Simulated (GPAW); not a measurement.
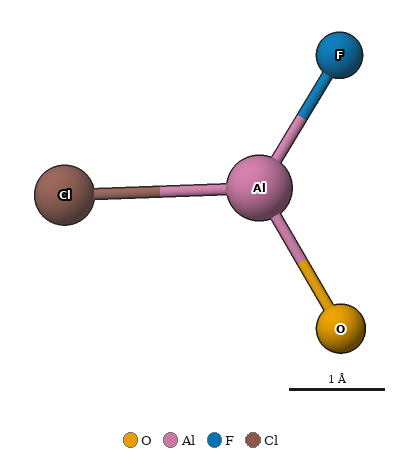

*The input geometry (ball-and-stick view, seen on its broad side). Sticks mark near contacts.*

Bond lengths as drawn: Al–Cl 2.06 Å, Al–F 1.63 Å and Al–O 1.72 Å.

## Property calculation, with input and output: AlClOF

System: AlClOF, multiplicity 2.
Method: LDA (PW92)/sz(dzp), UKS, scalar-relativistic datasets (GPAW 26.7.0).

The geometry comes from this level: PBE0-D4/def2-TZVP.

### Input (gs_sp.py)
```python
import numpy as np
from ase import Atoms
from ase.units import Bohr, Debye
from gpaw import GPAW

positions_bohr = np.array(
              [[  1.877065,   1.118151,   2.446817],
               [  0.116974,  -0.179902,   0.031558],
               [  0.525533,  -3.158110,  -0.659325],
               [ -2.414503,   2.105911,  -1.857412]])
mol = Atoms(['O', 'Al', 'F', 'Cl'], positions=positions_bohr * Bohr)
mol.center(vacuum=4.5)
mol.set_initial_magnetic_moments([0.25, 0.25, 0.25, 0.25])

dft = GPAW(mode='lcao',
           basis='sz(dzp)',
           h=0.25,
           xc='LDA',
           occupations={'name': 'fermi-dirac', 'width': 0.01, 'fixmagmom': True},
           maxiter=100,
           symmetry='off',
           txt='-')
mol.calc = dft

energy = mol.get_potential_energy()
print(f'Energy = {energy:.5f} eV')
forces = mol.get_forces()
print('Forces (eV/Ang)')
for symbol, f in zip(mol.symbols, forces):
    print(f'{symbol:2} {f[0]:9.4f} {f[1]:9.4f} {f[2]:9.4f}')
dipole = mol.get_dipole_moment() / Debye
print(f'Dipole                  {np.linalg.norm(dipole):.3f} D')
print('Moments:', mol.get_magnetic_moments().round(3))
```

Hardware: 1 thread of AMD EPYC (Zen 3), 189 GiB of memory available, shared host.

Launch command:
```bash
python3 -u gs_sp.py | tee gs_sp.out
```

### What the program printed
```
__  _  _
 | _ |_)|_||  |
 |__||  | ||/\| - 26.7.0

units:  Angstrom and eV
cores:  1
OpenMP: False

Versions:
  Python: 3.12.14
  ASE:    3.29.0
  Numpy:  2.5.5
  Scipy:  1.18.1
  Libxc:  7.0.0

Input parameters:
  mode=LCAO(),
  basis={'default': 'sz(dzp)'},
  h=0.25,
  maxiter=100,
  occupations=Occupations(name='fermi-dirac', width=0.01, fixmagmom=True),
  symmetry=Symmetry(point_group=False, time_reversal=False),
  xc=XC(name='LDA')
        .---------------------------.
       /|                           |
      / |                           |
     /  |                           |
    /   |                           |
   /    |                           |
  /     |                           |
 *      |                           |
 |      |                           |
 |      |             O             |
 |      |                           |
 |      |        ClAl               |
 |      |          F                |
 |      |                           |
 |      .---------------------------.
 |     /                           /
 |    /                           /
 |   /                           /
 |  /                           /
 | /                           /
 |/                           /
 *---------------------------*

Atoms  # Å, Bohr magnetons
|   | symbol |        x |        y |        z |    initial magnetic moments |
|---|--------|----------|----------|----------|-----------------------------|
| 0 |      O | 6.771000 | 6.762900 | 6.777700 | ( 0.0000,  0.0000,  0.2500) |
| 1 |     Al | 5.839600 | 6.076000 | 5.499600 | ( 0.0000,  0.0000,  0.2500) |
| 2 |      F | 6.055800 | 4.500000 | 5.134000 | ( 0.0000,  0.0000,  0.2500) |
| 3 |     Cl | 4.500000 | 7.285600 | 4.500000 | ( 0.0000,  0.0000,  0.2500) |

Unit cell  # Å
| periodic |         x |         y |         z |   lengths |    angles |
|----------|-----------|-----------|-----------|-----------|-----------|
|       no | 11.271000 |  0.000000 |  0.000000 | 11.271000 | 90.000000 |
|       no |  0.000000 | 11.785600 |  0.000000 | 11.785600 | 90.000000 |
|       no |  0.000000 |  0.000000 | 11.277700 | 11.277700 | 90.000000 |

Number of symmetries: 1
Symmetry operations  # r_c * U_cc + t_c -> r_c
|   | kind |            matrix            |
|---|------|------------------------------|
| 0 |  E   |  1, 0, 0,  0, 1, 0,  0, 0, 1 |

BZ-sampling:
  Number of BZ points: 1
  Number of IBZ points: 1

  Monkhorst-Pack size: [1, 1, 1]
  Monkhorst-Pack shift: [0, 0, 0]

K-points  # in reciprocal-cell coordinates
|   |                                coordinates |     weight |
|---|--------------------------------------------|------------|
| 0 | (  0.00000000,   0.00000000,   0.00000000) | 1.00000000 |

basis functions: 16
Spin-components: 2 (collinear spins)
Bands:           16
Projectors:      20
Spin-degeneracy: 1
Datatype:        <class 'float'>

  Storage: CPU
  Wave functions: 4_096 bytes (4_096 per core)

Parallelization:
  kpt:    1
  domain: 1
  band:   1

Density:
  Valence electrons: 23.0
  Components: 2
  Grid points: [44 48 44]
  Charge: 0.0  # |e|

Potential:
  Grid points: [44 48 44]

species:
  O:
    name:    Oxygen
    Z:       8.0
    valence: 6
    core:    2
    charge:  0.0  # [|e|]
    file:    O.LDA.gz
    compensation charges:
      type: gauss
      rc: 0.21  # [Å]
      lmax: 2
    cutoffs:
      filter: 1.17  # [Å]
      core: 0.83  # [Å]
    projectors
    | kind |    occ | energy [eV] | rcut [Å] |
    |------|--------|-------------|----------|
    |   2s |  2.000 |     -23.752 |    0.688 |
    |   2p |  4.000 |      -9.195 |    0.598 |
    |    s |        |       3.459 |    0.688 |
    |    p |        |      18.016 |    0.598 |
    |    d |        |       0.000 |    0.619 |

    LCAO basis set for O:
      Name: sz(dzp)
      File: O.dzp.basis.gz
      Number of radial functions: 2
      Number of spherical harmonics: 4
        l=0, rc=4.3438 Bohr: 2s-sz confined orbital
        l=1, rc=5.3906 Bohr: 2p-sz confined orbital
      Number of RI-basis functions 0

  Al:
    name:    Aluminium
    Z:       13.0
    valence: 3
    core:    10
    charge:  0.0  # [|e|]
    file:    Al.LDA.gz
    compensation charges:
      type: gauss
      rc: 0.34  # [Å]
      lmax: 2
    cutoffs:
      filter: 1.91  # [Å]
      core: 2.36  # [Å]
    projectors
    | kind |    occ | energy [eV] | rcut [Å] |
    |------|--------|-------------|----------|
    |   3s |  2.000 |      -7.830 |    1.085 |
    |   3p |  1.000 |      -2.783 |    1.085 |
    |    s |        |      19.382 |    1.085 |
    |    p |        |      24.428 |    1.085 |
    |    d |        |       0.000 |    1.085 |

    LCAO basis set for Al:
      Name: sz(dzp)
      File: Al.dzp.basis.gz
      Number of radial functions: 2
      Number of spherical harmonics: 4
        l=0, rc=7.8750 Bohr: 3s-sz confined orbital
        l=1, rc=10.4219 Bohr: 3p-sz confined orbital
      Number of RI-basis functions 0

  F:
    name:    Fluorine
    Z:       9.0
    valence: 7
    core:    2
    charge:  0.0  # [|e|]
    file:    F.LDA.gz
    compensation charges:
      type: gauss
      rc: 0.20  # [Å]
      lmax: 2
    cutoffs:
      filter: 1.14  # [Å]
      core: 0.74  # [Å]
    projectors
    | kind |    occ | energy [eV] | rcut [Å] |
    |------|--------|-------------|----------|
    |   2s |  2.000 |     -29.647 |    0.635 |
    |   2p |  5.000 |     -11.293 |    0.635 |
    |    s |        |      -2.435 |    0.635 |
    |    p |        |      15.918 |    0.635 |
    |    d |        |       0.000 |    0.635 |

    LCAO basis set for F:
      Name: sz(dzp)
      File: F.dzp.basis.gz
      Number of radial functions: 2
      Number of spherical harmonics: 4
        l=0, rc=3.8594 Bohr: 2s-sz confined orbital
        l=1, rc=4.8750 Bohr: 2p-sz confined orbital
      Number of RI-basis functions 0

  Cl:
    name:    Chlorine
    Z:       17.0
    valence: 7
    core:    10
    charge:  0.0  # [|e|]
    file:    Cl.LDA.gz
    compensation charges:
      type: gauss
      rc: 0.25  # [Å]
      lmax: 2
    cutoffs:
      filter: 1.40  # [Å]
      core: 1.49  # [Å]
    projectors
    | kind |    occ | energy [eV] | rcut [Å] |
    |------|--------|-------------|----------|
    |   3s |  2.000 |     -20.688 |    0.794 |
    |   3p |  5.000 |      -8.701 |    0.794 |
    |    s |        |       6.523 |    0.794 |
    |    p |        |      18.511 |    0.794 |
    |    d |        |       0.000 |    0.794 |

    LCAO basis set for Cl:
      Name: sz(dzp)
      File: Cl.dzp.basis.gz
      Number of radial functions: 2
      Number of spherical harmonics: 4
        l=0, rc=5.1719 Bohr: 3s-sz confined orbital
        l=1, rc=6.2656 Bohr: 3p-sz confined orbital
      Number of RI-basis functions 0

Reference energy: -23824.417801  # eV

eigensolver:
  <gpaw.new.lcao.eigensolver.LCAOEigensolver object at 0x7fc8adb6b0b0>
density mixing:
  MSR1-Mixer
  Pratt-step length: 0.05
  Maximum mixing coefficient: 0.75
  Old densities: 10
  SVD Regularization: 0.005
  Good broyden scale: 1.0
  Trust region scale: 1.0
  Backstep threshold: 4.0
  History deletion threshold: 6.0
  Fourier metric: weight=20.0, sigma=0.015

occupation numbers:
  Fixed magnetic moment: 1.000
  Fermi-Dirac:
    width: 0.0100  # eV

FastPoissonSolver using
    Stencil: 6*3+1=19 point O(h^6) finite-difference Laplacian
    FFT axes: []
    FST axes: [np.int64(0), np.int64(2), np.int64(1)]

xc functional:
  name: None
interpolation: tri-quintic # 5. degree polynomial

        .---------------------------.
       /|                           |
      / |                           |
     /  |                           |
    /   |                           |
   /    |                           |
  /     |                           |
 *      |                           |
 |      |                           |
 |      |             O             |
 |      |                           |
 |      |        ClAl               |
 |      |          F                |
 |      |                           |
 |      .---------------------------.
 |     /                           /
 |    /                           /
 |   /                           /
 |  /                           /
 | /                           /
 |/                           /
 *---------------------------*

Atoms  # Å, Bohr magnetons
|   | symbol |        x |        y |        z |    initial magnetic moments |
|---|--------|----------|----------|----------|-----------------------------|
| 0 |      O | 6.771000 | 6.762900 | 6.777700 | ( 0.0000,  0.0000,  0.2500) |
| 1 |     Al | 5.839600 | 6.076000 | 5.499600 | ( 0.0000,  0.0000,  0.2500) |
| 2 |      F | 6.055800 | 4.500000 | 5.134000 | ( 0.0000,  0.0000,  0.2500) |
| 3 |     Cl | 4.500000 | 7.285600 | 4.500000 | ( 0.0000,  0.0000,  0.2500) |

Unit cell  # Å
| periodic |         x |         y |         z |   lengths |    angles |
|----------|-----------|-----------|-----------|-----------|-----------|
|       no | 11.271000 |  0.000000 |  0.000000 | 11.271000 | 90.000000 |
|       no |  0.000000 | 11.785600 |  0.000000 | 11.785600 | 90.000000 |
|       no |  0.000000 |  0.000000 | 11.277700 | 11.277700 | 90.000000 |

Number of symmetries: 1
Symmetry operations  # r_c * U_cc + t_c -> r_c
|   | kind |            matrix            |
|---|------|------------------------------|
| 0 |  E   |  1, 0, 0,  0, 1, 0,  0, 0, 1 |

BZ-sampling:
  Number of BZ points: 1
  Number of IBZ points: 1

  Monkhorst-Pack size: [1, 1, 1]
  Monkhorst-Pack shift: [0, 0, 0]

K-points  # in reciprocal-cell coordinates
|   |                                coordinates |     weight |
|---|--------------------------------------------|------------|
| 0 | (  0.00000000,   0.00000000,   0.00000000) | 1.00000000 |

basis functions: 16
Spin-components: 2 (collinear spins)
Bands:           16
Projectors:      20
Spin-degeneracy: 1
Datatype:        <class 'float'>

  Storage: CPU
  Wave functions: 4_096 bytes (4_096 per core)

Parallelization:
  kpt:    1
  domain: 1
  band:   1

Density:
  Valence electrons: 23.0
  Components: 2
  Grid points: [44 48 44]
  Charge: 0.0  # |e|

Potential:
  Grid points: [44 48 44]

species:
  O:
    name:    Oxygen
    Z:       8.0
    valence: 6
    core:    2
    charge:  0.0  # [|e|]
    file:    O.LDA.gz
    compensation charges:
      type: gauss
      rc: 0.21  # [Å]
      lmax: 2
    cutoffs:
      filter: 1.17  # [Å]
      core: 0.83  # [Å]
    projectors
    | kind |    occ | energy [eV] | rcut [Å] |
    |------|--------|-------------|----------|
    |   2s |  2.000 |     -23.752 |    0.688 |
    |   2p |  4.000 |      -9.195 |    0.598 |
    |    s |        |       3.459 |    0.688 |
    |    p |        |      18.016 |    0.598 |
    |    d |        |       0.000 |    0.619 |

    LCAO basis set for O:
      Name: sz(dzp)
      File: O.dzp.basis.gz
      Number of radial functions: 2
      Number of spherical harmonics: 4
        l=0, rc=4.3438 Bohr: 2s-sz confined orbital
        l=1, rc=5.3906 Bohr: 2p-sz confined orbital
      Number of RI-basis functions 0

  Al:
    name:    Aluminium
    Z:       13.0
    valence: 3
    core:    10
    charge:  0.0  # [|e|]
    file:    Al.LDA.gz
    compensation charges:
      type: gauss
      rc: 0.34  # [Å]
      lmax: 2
    cutoffs:
      filter: 1.91  # [Å]
      core: 2.36  # [Å]
    projectors
    | kind |    occ | energy [eV] | rcut [Å] |
    |------|--------|-------------|----------|
    |   3s |  2.000 |      -7.830 |    1.085 |
    |   3p |  1.000 |      -2.783 |    1.085 |
    |    s |        |      19.382 |    1.085 |
    |    p |        |      24.428 |    1.085 |
    |    d |        |       0.000 |    1.085 |

    LCAO basis set for Al:
      Name: sz(dzp)
      File: Al.dzp.basis.gz
      Number of radial functions: 2
      Number of spherical harmonics: 4
        l=0, rc=7.8750 Bohr: 3s-sz confined orbital
        l=1, rc=10.4219 Bohr: 3p-sz confined orbital
      Number of RI-basis functions 0

  F:
    name:    Fluorine
    Z:       9.0
    valence: 7
    core:    2
    charge:  0.0  # [|e|]
    file:    F.LDA.gz
    compensation charges:
      type: gauss
      rc: 0.20  # [Å]
      lmax: 2
    cutoffs:
      filter: 1.14  # [Å]
      core: 0.74  # [Å]
    projectors
    | kind |    occ | energy [eV] | rcut [Å] |
    |------|--------|-------------|----------|
    |   2s |  2.000 |     -29.647 |    0.635 |
    |   2p |  5.000 |     -11.293 |    0.635 |
    |    s |        |      -2.435 |    0.635 |
    |    p |        |      15.918 |    0.635 |
    |    d |        |       0.000 |    0.635 |

    LCAO basis set for F:
      Name: sz(dzp)
      File: F.dzp.basis.gz
      Number of radial functions: 2
      Number of spherical harmonics: 4
        l=0, rc=3.8594 Bohr: 2s-sz confined orbital
        l=1, rc=4.8750 Bohr: 2p-sz confined orbital
      Number of RI-basis functions 0

  Cl:
    name:    Chlorine
    Z:       17.0
    valence: 7
    core:    10
    charge:  0.0  # [|e|]
    file:    Cl.LDA.gz
    compensation charges:
      type: gauss
      rc: 0.25  # [Å]
      lmax: 2
    cutoffs:
      filter: 1.40  # [Å]
      core: 1.49  # [Å]
    projectors
    | kind |    occ | energy [eV] | rcut [Å] |
    |------|--------|-------------|----------|
    |   3s |  2.000 |     -20.688 |    0.794 |
    |   3p |  5.000 |      -8.701 |    0.794 |
    |    s |        |       6.523 |    0.794 |
    |    p |        |      18.511 |    0.794 |
    |    d |        |       0.000 |    0.794 |

    LCAO basis set for Cl:
      Name: sz(dzp)
      File: Cl.dzp.basis.gz
      Number of radial functions: 2
      Number of spherical harmonics: 4
        l=0, rc=5.1719 Bohr: 3s-sz confined orbital
        l=1, rc=6.2656 Bohr: 3p-sz confined orbital
      Number of RI-basis functions 0

Reference energy: -23824.417801  # eV

eigensolver:
  <gpaw.new.lcao.eigensolver.LCAOEigensolver object at 0x7fc8a9338080>
density mixing:
  MSR1-Mixer
  Pratt-step length: 0.05
  Maximum mixing coefficient: 0.75
  Old densities: 10
  SVD Regularization: 0.005
  Good broyden scale: 1.0
  Trust region scale: 1.0
  Backstep threshold: 4.0
  History deletion threshold: 6.0
  Fourier metric: weight=20.0, sigma=0.015

occupation numbers:
  Fixed magnetic moment: 1.000
  Fermi-Dirac:
    width: 0.0100  # eV

FastPoissonSolver using
    Stencil: 6*3+1=19 point O(h^6) finite-difference Laplacian
    FFT axes: []
    FST axes: [np.int64(0), np.int64(2), np.int64(1)]

xc functional:
  name: None
interpolation: tri-quintic # 5. degree polynomial

Initialization done in: 10.709 s

convergence criteria:
- Maximum [total energy] change in last 3 cyles: 0.0005 eV / valence electron
- Maximum integral of absolute [dens]ity change: 0.0001 electrons / valence electron
- Maximum integral of absolute [eigenst]ate change: 4e-08 eV^2 / valence electron
maximum number of iterations: 100

SCF iterations
|iter     |     time |      energy | eigst |  dens |  magmom |
|---------|----------|-------------|-------|-------|---------|
|iter:   1| 00:00:11 |  -14.377902 |      c|       |  +0.9994|
|iter:   2| 00:00:12 |  -12.962881 |      c| -0.65 |  +0.9994|
|iter:   3| 00:00:13 |  -11.923326 |      c| -0.79 |  +0.9995|
|iter:   4| 00:00:14 |  -10.902905 |      c| -0.87 |  +0.9997|
|iter:   5| 00:00:15 |  -10.795827 |      c| -1.14 |  +0.9999|
|iter:   6| 00:00:16 |  -10.809351 |      c| -1.39 |  +1.0000|
|iter:   7| 00:00:17 |  -10.777469 |      c| -1.59 |  +1.0001|
|iter:   8| 00:00:18 |  -10.778641 |      c| -1.84 |  +1.0001|
|iter:   9| 00:00:19 |  -10.777515c|      c| -2.12 |  +1.0001|
|iter:  10| 00:00:20 |  -10.776848c|      c| -2.34 |  +1.0001|
|iter:  11| 00:00:21 |  -10.776616c|      c| -2.61 |  +1.0001|
|iter:  12| 00:00:22 |  -10.776528c|      c| -2.91 |  +1.0001|
|iter:  13| 00:00:24 |  -10.776528c|      c| -4.01c|  +1.0001|

Converged in 13 steps
SCF loop duration: 12.805 s (0.985 s/step)
Energy contributions relative to reference atoms: (reference = -23824.417801)

Energy contributions:
  Kinetic:          76.530549
  Coulomb:         -65.588382
  Zero:              3.005837
  External:          0.000000
  Xc:              -24.724531
  Entropy:          -0.000001
  Spinorbit:         0.000000
  ----------------------------
  Free energy:     -10.776529
  Extrapolated:    -10.776528

dipole moment: (-0.029204, -0.055842, -0.054037)  # |e|*Ang

Total magnetic moment: (0.000000, 0.000000, 1.000131)

Local magnetic moments
|        x |        y |         z |
|----------|----------|-----------|
| 0.000000 | 0.000000 |  0.507529 |  # O    0
| 0.000000 | 0.000000 | -0.012384 |  # Al   1
| 0.000000 | 0.000000 |  0.017220 |  # F    2
| 0.000000 | 0.000000 |  0.028190 |  # Cl   3

Fermi levels: -4.670, -7.050
Eigenvalues  # (at kpt = [0.000, 0.000, 0.000])
| band index |      eig [eV] | occ [0-1] |      eig [eV] | occ [0-1] |
|------------|---------------|-----------|---------------|-----------|
|          0 |       -28.602 |     1.000 |       -28.564 |     1.000 |
|        ... |               |           |               |           |
|          4 |       -10.155 |     1.000 |        -9.887 |     1.000 |
|          5 |        -9.712 |     1.000 |        -9.666 |     1.000 |
|          6 |        -9.515 |     1.000 |        -9.332 |     1.000 |
|          7 |        -9.127 |     1.000 |        -8.412 |     1.000 |
|          8 |        -8.527 |     1.000 |        -8.379 |     1.000 |
|          9 |        -8.465 |     1.000 |        -7.847 |     1.000 |
|         10 |        -8.225 |     1.000 |        -7.174 |     1.000 |
|         11 |        -7.860 |     1.000 |        -6.927 |     0.000 |
|         12 |        -1.943 |     0.000 |        -1.775 |     0.000 |
|         13 |        -1.730 |     0.000 |        -1.623 |     0.000 |
|         14 |         2.149 |     0.000 |         2.391 |     0.000 |
|         15 |         2.291 |     0.000 |         2.564 |     0.000 |

Gap: 4.984 eV
Transition (v -> c):
  (s=1, k=0, n=11, [0.00, 0.00, 0.00]) -> (s=0, k=0, n=12, [0.00, 0.00, 0.00])
No difference between direct/indirect transitions
vacuum-level: 0.000  # V
Energy = -10.77653 eV

Forces  # eV/Ang
|        x |        y |        z |
|----------|----------|----------|
|  0.11581 |  0.74865 |  0.46902 |  # O    0
|  0.56345 | -0.22453 |  0.53475 |  # Al   1
|  0.55140 | -1.75469 | -0.45685 |  # F    2
| -1.64841 |  1.44043 | -1.21263 |  # Cl   3

Force computation time: 0.165  # s
Forces (eV/Ang)
O     0.1158    0.7486    0.4690
Al    0.5635   -0.2245    0.5348
F     0.5514   -1.7547   -0.4568
Cl   -1.6484    1.4404   -1.2126
Dipole                  0.399 D
Moments: [ 0.508 -0.012  0.017  0.028]
```

### Summary

```json
{"quantity": "outcome", "value": "converged"}
{"quantity": "energy relative to the program's reference atoms", "value": "−10.7765 eV"}
{"quantity": "basis functions", "value": "16"}
{"quantity": "largest force", "value": "2.503 eV/Å"}
{"quantity": "dipole moment", "value": "0.40 D"}
{"quantity": "wall time", "value": "25 s"}
{"quantity": "peak memory", "value": "0.37 GiB"}
```

### Remarks

On so coarse a grid the energy depends on the position of the molecule, which gives spurious forces.
